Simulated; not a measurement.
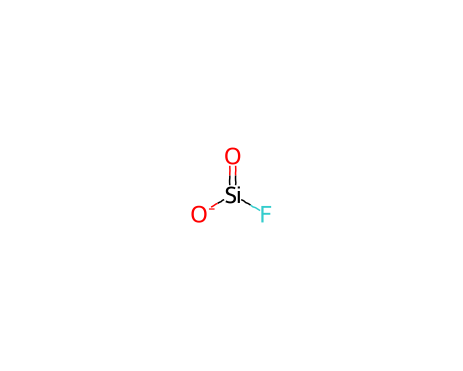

The drawing above gives the connectivity. State: charge −1, singlet. Computed geometry: PBE0-D4/def2-TZVPD optimisation. No frequency run is at hand to confirm it as a minimum.

What does the molecule look like in three dimensions?

The species is SiO2F(-). SMILES: `O=[Si]([O-])F`. Among its groups: Si–O bond. This geometry has C2v symmetry. All atoms lie on one plane. Coordination: 1 Si trigonal planar.

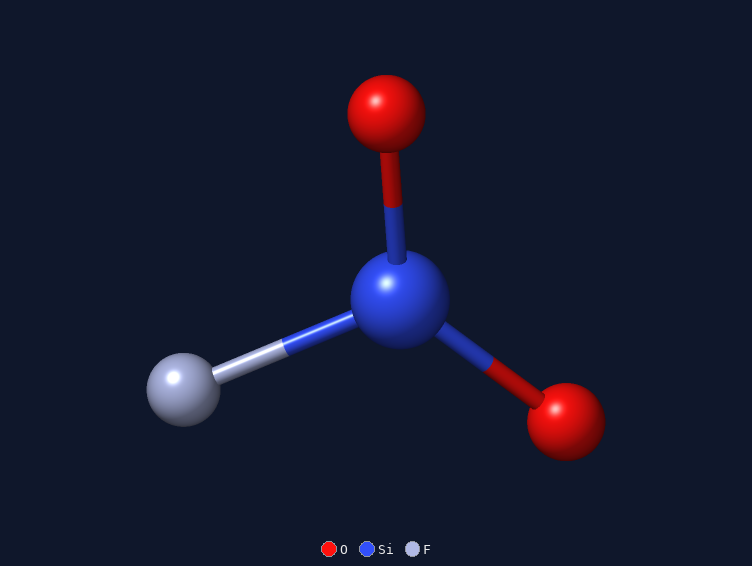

Run time: the PBE0-D4/def2-TZVPD relaxation behind this (4 atoms in its input) took 13 s of wall time on 2 threads of Arm Neoverse V1. The host was shared, so the time is rough. The program was a development build.
